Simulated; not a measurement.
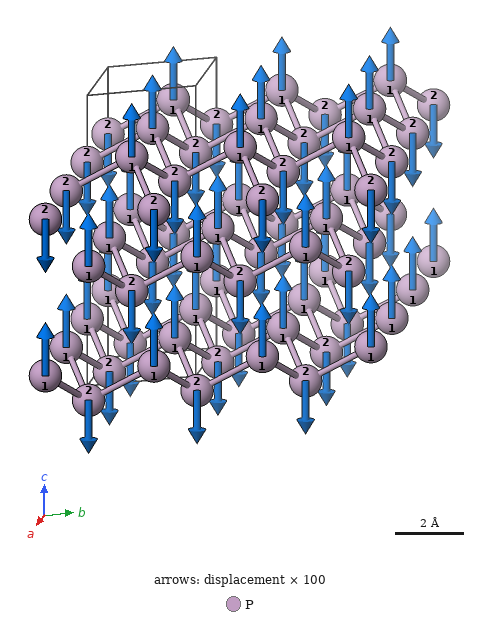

This is a relaxation of a crystal of P (a generated structure, set up in R-3m). The starting structure is drawn; blue arrows show the displacements (the part carried along by the change of the cell is left out), magnified 100 times.

The picture is a ball-and-stick view of the conventional cell (3 times the calculation's cell), repeated 3 × 3 × 1 with one cell outlined, seen slightly off an axis. Lengths and directions refer to the drawn axes.

The calculation used DFT PBE, scalar-relativistic, plane waves, PAW. Set-up: plane-wave cutoff 420 eV; k-point mesh 18 × 18 × 18; occupations gaussian; smearing width 0.1 eV; no spin polarisation; cell relaxed at fixed volume; force threshold 0.01 eV/Å; at most 30 steps.

Q: What did the optimiser do to the structure, and how much energy did it gain?

A: The largest moves relative to the cell, 0.017 Å, are those of P1 and P2. P1 goes along +c. The drawn cell changes at constant volume: a = b 3.427 → 3.444 Å (+0.5 %), c 8.931 → 8.847 Å (−0.9 %). Among the contacts that change: P1–P2 2.288 → 2.307 Å. The space group stays R-3m (No. 166). The energy falls by 2.2 meV per atom in 3 accepted moves (4 points after the start). The largest force component goes from 0.22 to under 0.0001 eV/Å. The pressure goes from 4.94 to 3.48 GPa. At 1 point the geometry stayed and the basis and grid were re-selected for the new cell (energy shift of less than 0.05 meV per atom at most each time). Cost: 60 s on 1 thread of Arm Neoverse V1 (shared host), peak memory 0.46 GiB.
